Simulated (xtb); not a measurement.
**C3H5ClSi (SMILES ClC1C=C[SiH2]1) at GFN2-xTB**

What is the electronic atomisation energy of C3H5ClSi at GFN2-xTB? 

The calculation is run with xtb 6.7.1.

6 further runs of the same task are left out: 6 set aside as unsound or not needed.

### Step 1. The structure to begin with

C3H5ClSi: 10 atoms, total charge 0, spin state singlet. As SMILES, `ClC1C=C[SiH2]1`. The coordinates come from a GFN2-xTB relaxation.

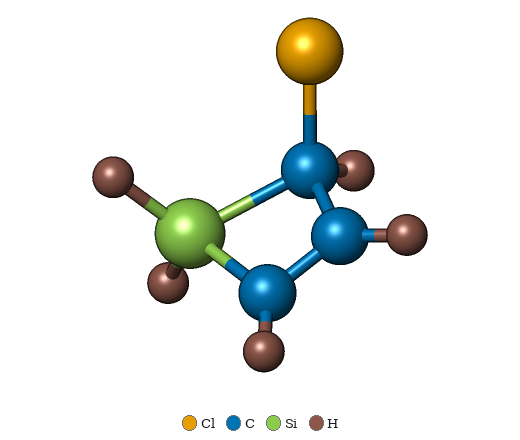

Viewed from a chosen angle; chlorine amber, carbon blue, silicon green, hydrogen brown.

### Step 2. Energy and forces at GFN2-xTB

The input, start.xyz:

```xyz
10

Cl    -0.39604000     0.20636000    -2.44352000
C     -0.73873000    -0.02490000    -0.69802000
C      0.04192000    -1.15974000    -0.11334000
C      0.79364000    -0.60770000     0.84454000
Si     0.19698000     1.15890000     0.53407000
H     -1.81918000    -0.14095000    -0.62722000
H     -0.02117000    -2.18754000    -0.43602000
H      1.46979000    -1.11997000     1.50901000
H     -0.64528000     1.79316000     1.54503000
H      1.11806000     2.08237000    -0.11452000
```

Started as:

```sh
$ xtb start.xyz --grad -u 0 | tee xtb.out
```

What it wrote:

```text
* xtb version 6.7.1
[...]
          :  # basis functions                  37          :
[...]
          :  # electrons                        28          :
[...]
          :  Hamiltonian                  GFN2-xTB          :
[...]
          :  net charge                          0          :
          :  unpaired electrons                  0          :
[...]
   *** convergence criteria satisfied after 15 iterations ***
[...]
         ::                     SUMMARY                     ::
         :::::::::::::::::::::::::::::::::::::::::::::::::::::
         :: total energy             -15.181224511581 Eh    ::
         :: gradient norm              0.000805824271 Eh/a0 ::
         :: HOMO-LUMO gap              3.763938705114 eV    ::
         ::.................................................::
         :: SCC energy               -15.342885114776 Eh    ::
         :: -> isotropic ES            0.021239565737 Eh    ::
         :: -> anisotropic ES          0.000042487464 Eh    ::
         :: -> anisotropic XC          0.007141039037 Eh    ::
         :: -> dispersion             -0.007105839333 Eh    ::
         :: repulsion energy           0.161660603195 Eh    ::
         :: add. restraining           0.000000000000 Eh    ::
         :: total charge               0.000000000000 e     ::
         :::::::::::::::::::::::::::::::::::::::::::::::::::::
[...]
        14        2.0000           -0.3826318             -10.4119 (HOMO)
        15                         -0.2443096              -6.6480 (LUMO)
[...]
          | TOTAL ENERGY              -15.181224511581 Eh   |
          | GRADIENT NORM               0.000805824271 Eh/α |
          | HOMO-LUMO GAP               3.763938705114 eV   |
           -------------------------------------------------
[...]
```

Standard error:

```text
normal termination of xtb
```

Run time: 0.038 s. Hardware: 1 thread of Intel Xeon Platinum 8375C at 2.90GHz (Ice Lake), shared host.

### Step 3. The C atom: the energy at GFN2-xTB

The input, coord:

```
$coord angs
     0.0000000     0.0000000     0.0000000  C
$end
```

Started as:

```sh
$ xtb coord -c 0 --uhf 2 --json --scc -P 1 > coord.out 2> xtb.err
```

What it wrote:

```text
* xtb version 6.7.1
[...]
          :  # basis functions                   4          :
[...]
          :  # electrons                         4          :
[...]
          :  Hamiltonian                  GFN2-xTB          :
[...]
          :  net charge                          0          :
          :  unpaired electrons                  2          :
[...]
   *** convergence criteria satisfied after 45 iterations ***
[...]
         ::                     SUMMARY                     ::
         :::::::::::::::::::::::::::::::::::::::::::::::::::::
         :: total energy              -1.793296371365 Eh    ::
         :: gradient norm              0.000000000000 Eh/a0 ::
         :: HOMO-LUMO gap              0.000000000000 eV    ::
         ::.................................................::
         :: SCC energy                -1.793296371365 Eh    ::
         :: -> isotropic ES           -0.025000000000 Eh    ::
         :: -> anisotropic ES          0.000000000000 Eh    ::
         :: -> anisotropic XC          0.000000000000 Eh    ::
         :: -> dispersion              0.000000000000 Eh    ::
         :: repulsion energy           0.000000000000 Eh    ::
         :: add. restraining           0.000000000000 Eh    ::
         :: total charge               0.000000000000 e     ::
         :::::::::::::::::::::::::::::::::::::::::::::::::::::
[...]
         3        0.6667           -0.4732266             -12.8772 (HOMO)
         4        0.6667           -0.4732266             -12.8772 (LUMO)
[...]
          | TOTAL ENERGY               -1.793296371365 Eh   |
          | GRADIENT NORM               0.000000000000 Eh/α |
          | HOMO-LUMO GAP               0.000000000000 eV   |
           -------------------------------------------------
[...]
```

Standard error:

```text
normal termination of xtb
```

It took 0.034 s on 1 thread of Intel Xeon Platinum 8375C at 2.90GHz (Ice Lake), shared host.

### Step 4. The Cl atom: a single-point energy at GFN2-xTB

The input, geom.xyz:

```xyz
1

Cl     0.00000     0.00000     0.00000
```

Started as:

```sh
$ xtb geom.xyz --gfn 2 --uhf 1 --sp > geom.out
```

What it wrote:

```text
* xtb version 6.7.1
[...]
          :  # basis functions                  10          :
[...]
          :  # electrons                         7          :
[...]
          :  Hamiltonian                  GFN2-xTB          :
[...]
          :  net charge                          0          :
          :  unpaired electrons                  1          :
[...]
   *** convergence criteria satisfied after 3 iterations ***
[...]
         ::                     SUMMARY                     ::
         :::::::::::::::::::::::::::::::::::::::::::::::::::::
         :: total energy              -4.482525134961 Eh    ::
         :: gradient norm              0.000000000000 Eh/a0 ::
         :: HOMO-LUMO gap             12.433420000000 eV    ::
         ::.................................................::
         :: SCC energy                -4.482525134961 Eh    ::
         :: -> isotropic ES            0.000000000000 Eh    ::
         :: -> anisotropic ES          0.000000000000 Eh    ::
         :: -> anisotropic XC          0.000000000000 Eh    ::
         :: -> dispersion              0.000000000000 Eh    ::
         :: repulsion energy           0.000000000000 Eh    ::
         :: add. restraining           0.000000000000 Eh    ::
         :: total charge               0.000000000000 e     ::
         :::::::::::::::::::::::::::::::::::::::::::::::::::::
[...]
         4        1.6667           -0.4657520             -12.6738 (HOMO)
         5                         -0.0088323              -0.2403 (LUMO)
[...]
          | TOTAL ENERGY               -4.482525134961 Eh   |
          | GRADIENT NORM               0.000000000000 Eh/α |
          | HOMO-LUMO GAP              12.433420000000 eV   |
           -------------------------------------------------
[...]
```

Standard error:

```text
normal termination of xtb
```

Wall time 0.03 s (1 thread of Intel Xeon Platinum 8375C at 2.90GHz (Ice Lake), shared host).

### Step 5. The H atom: the energy at GFN2-xTB

The input, mol.coord:

```
$coord
      0.000000000000      0.000000000000      0.000000000000  h
$end
```

Run the same way, it converges to -0.39348 Eh (log not shown).

### Step 6. The Si atom: the energy at GFN2-xTB

The input, xtb.inp:

```
$chrg 0
$spin 2
$end
```

The input, in.coord:

```
$coord angs
     0.0000000     0.0000000     0.0000000  Si
$end
```

Run the same way, it converges to -1.56961 Eh (log not shown).

### Step 7. Results

At GFN2-xTB:

```
                                quantity          value
                  molecule: total energy   -15.18122 Eh
                 molecule: dipole moment         2.67 D
                   molecule: HOMO energy      -10.41 eV
                   molecule: LUMO energy       -6.65 eV
                 molecule: HOMO–LUMO gap        3.76 eV
             molecule: dispersion energy  -18.66 kJ/mol
      molecule: largest force on an atom     0.031 eV/Å
molecule: mean polarisability (D4 model)     72.6 bohr³
                    C atom: total energy    -1.79330 Eh
                   C atom: dipole moment         0.00 D
     C atom: HOMO energy (partly filled)      -12.88 eV
                     C atom: LUMO energy      -12.88 eV
  C atom: mean polarisability (D4 model)     12.3 bohr³
                   Cl atom: total energy    -4.48253 Eh
                  Cl atom: dipole moment         0.00 D
    Cl atom: HOMO energy (partly filled)      -12.67 eV
                    Cl atom: LUMO energy       -0.24 eV
 Cl atom: mean polarisability (D4 model)     14.7 bohr³
                    H atom: total energy    -0.39348 Eh
                   H atom: dipole moment         0.00 D
     H atom: HOMO energy (partly filled)      -10.71 eV
  H atom: mean polarisability (D4 model)      5.0 bohr³
                   Si atom: total energy    -1.56961 Eh
                  Si atom: dipole moment         0.00 D
    Si atom: HOMO energy (partly filled)       -4.84 eV
                    Si atom: LUMO energy       -4.84 eV
           electronic atomisation energy      48.485 eV
```

**Reading.** The method runs without spin polarisation, so open shells lack the exchange term that lowers high spin: such energies come out too high. Taking the molecule apart into free atoms costs 48.48 eV (4678 kJ/mol), before zero-point energy and without spin-orbit coupling. Tight-binding and semi-empirical models aren't fitted to free atoms, so this value can be far from the true one. Mulliken charges (molecule) run from -0.24 on Cl1 to +0.47 on Si5.
